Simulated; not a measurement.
## Run report: Rf⁸⁺, atomic calculation

- system: the rutherfordium ion Rf⁸⁺ in the configuration [Rn] 5f10 (5f5/2: 6, 5f7/2: 4).
- method: Dirac Kohn-Sham, PBE, spin-unpolarised, spherical densities, point nucleus (the in-house radial solver)

## Results in brief

```tsv
quantity	value
outcome	converged
total energy	−38762.3443 hartree
kinetic energy	52030.5233 hartree
electron–nucleus energy	−103883.3984 hartree
Hartree energy	13692.2731 hartree
exchange–correlation energy	−601.742220 hartree
radius at density 0.001 e/bohr³	2.69 bohr
SCF iterations	14
hardware	1 CPU thread, shared host
```

## Input file
```
Z 104
configuration [Rn] 5f10
relativity Dirac
functional pbe,pbe
spin unpolarised
j_filling energy
nucleus point
c 137.035999084
```

Energies in input and log are in hartree, lengths in bohr.

## The program's output
```
1s1/2   1   2.0000       -5803.21075854
2s1/2   1   2.0000       -1142.30862532
2p1/2   1   2.0000       -1104.68113384
2p3/2   1   4.0000        -839.71718846
3s1/2   1   2.0000        -302.69267508
3p1/2   1   2.0000        -285.83007240
3p3/2   1   4.0000        -222.83303997
3d3/2   1   4.0000        -197.95468820
3d5/2   1   6.0000        -186.29396266
4s1/2   1   2.0000         -85.95747685
4p1/2   1   2.0000         -78.14560372
4p3/2   1   4.0000         -60.73391440
4d3/2   1   4.0000         -48.92029612
4d5/2   1   6.0000         -45.91763236
4f5/2   1   6.0000         -30.36370626
4f7/2   1   8.0000         -29.50988099
5s1/2   1   2.0000         -23.95185275
5p1/2   1   2.0000         -20.66242101
5p3/2   1   4.0000         -15.95499752
5d3/2   1   4.0000         -11.24522607
5d5/2   1   6.0000         -10.54680343
5f5/2   1   6.0000          -5.14862242
5f7/2   1   4.0000          -5.01808330
6s1/2   1   2.0000          -7.05579480
6p1/2   1   2.0000          -5.93587483
6p3/2   1   4.0000          -4.93935399
Etot -38762.344322517114
Ekin 52030.52328136669
Encl -103883.3984469169
Eh 13692.273062968352
Exc -601.7422199352599
err 1.7592516777094213e-08
it 14
```

## Orbitals

```csv
orbital,occupation,energy (eV),⟨r⟩ (bohr),outer maximum (bohr)
1s,2,−157913.4,0.01119,0.00631
2s,2,−31083.8,0.04609,0.0396
2p1/2,2,−30059.9,0.03659,0.0271
2p3/2,4,−22849.9,0.04864,0.0378
3s,2,−8236.7,0.1211,0.113
3p1/2,2,−7777.8,0.1129,0.104
3p3/2,4,−6063.6,0.1344,0.125
3d3/2,4,−5386.6,0.1151,0.0949
3d5/2,6,−5069.3,0.1211,0.100
4s,2,−2339.0,0.2606,0.250
4p1/2,2,−2126.5,0.2574,0.246
4p3/2,4,−1652.7,0.2976,0.285
4d3/2,4,−1331.2,0.2903,0.271
4d5/2,6,−1249.5,0.3015,0.281
4f5/2,6,−826.239,0.2824,0.233
4f7/2,8,−803.005,0.2877,0.237
5s,2,−651.763,0.5237,0.505
5p1/2,2,−562.253,0.5373,0.514
5p3/2,4,−434.158,0.6185,0.589
5d3/2,4,−305.998,0.6648,0.617
5d5/2,6,−286.993,0.6904,0.639
6s,2,−191.998,1.080,1.02
6p1/2,2,−161.523,1.158,1.08
5f5/2,6,−140.101,0.8413,0.717
5f7/2,4,−136.549,0.8584,0.730
6p3/2,4,−134.407,1.339,1.25
```

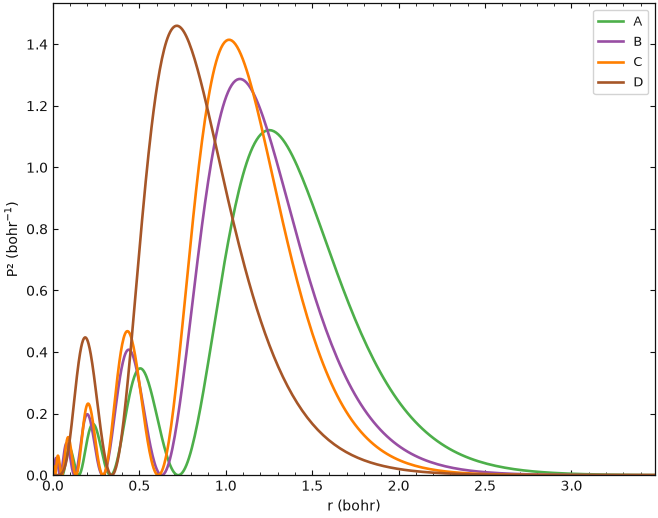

The radial probability densities P² (large components) of 6s, 5f5/2, 6p1/2 and 6p3/2. A is 6p3/2; B is 6p1/2; C is 6s; D is 5f5/2. 5f5/2: outer maximum at 0.717 bohr, ⟨r⟩ = 0.841 bohr, 1 node, eigenvalue −140.1 eV; 6s: outer maximum at 1.02 bohr, ⟨r⟩ = 1.08 bohr, 5 nodes, eigenvalue −192.0 eV; 6p1/2: outer maximum at 1.08 bohr, ⟨r⟩ = 1.16 bohr, 4 nodes, eigenvalue −161.5 eV; 6p3/2: outer maximum at 1.25 bohr, ⟨r⟩ = 1.34 bohr, 4 nodes, eigenvalue −134.4 eV. The innermost lobes are too small to be seen at this scale.

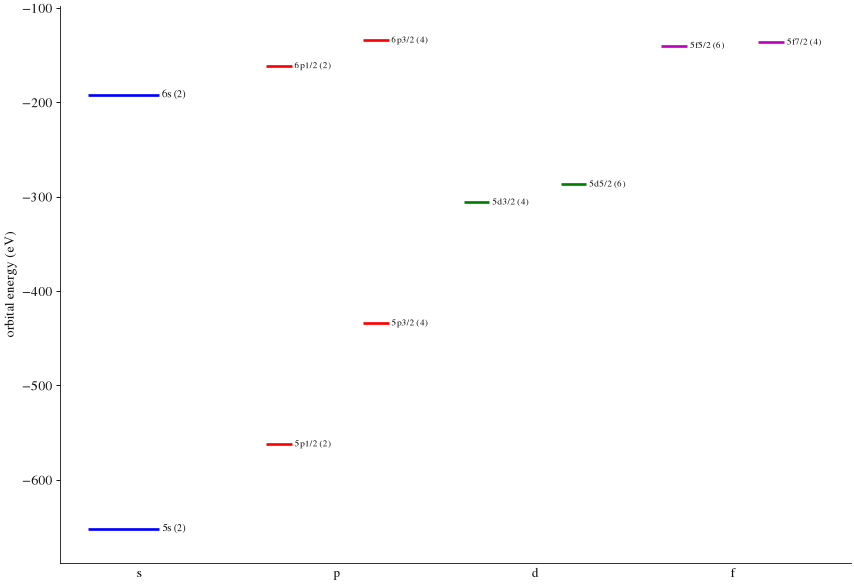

The outer levels are drawn by angular momentum (occupations in brackets, the lower j at the left of each column). The highest occupied level is 6p3/2 at −134.4 eV. The highest 7 occupied levels, from the top down, are 6p3/2 (−134.4 eV), 5f7/2 (−136.5 eV), 5f5/2 (−140.1 eV), 6p1/2 (−161.5 eV), 6s (−192.0 eV), 5d5/2 (−287.0 eV), 5d3/2 (−306.0 eV). Spin-orbit splittings: 5f 3.55 eV, 6p 27.1 eV, 5d 19.0 eV, 5p 128.1 eV. The open 5f shell lies under a filled one.

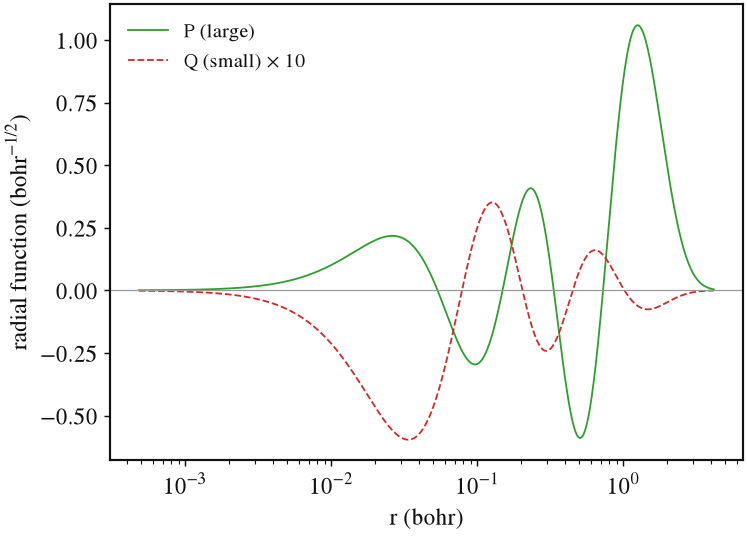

The large and small radial components of the 6p3/2 spinor. The spinor has κ = −2: the large component has l = 1 and 4 radial nodes (r = 0.0534, 0.149, 0.334 and 0.725 bohr), the small one has l = 2. The small component carries 0.038 % of the norm; ⟨r⟩ = 1.34 bohr and the eigenvalue is −134.4 eV.

The run behind this needed 0.24 s on one thread (processor not recorded).
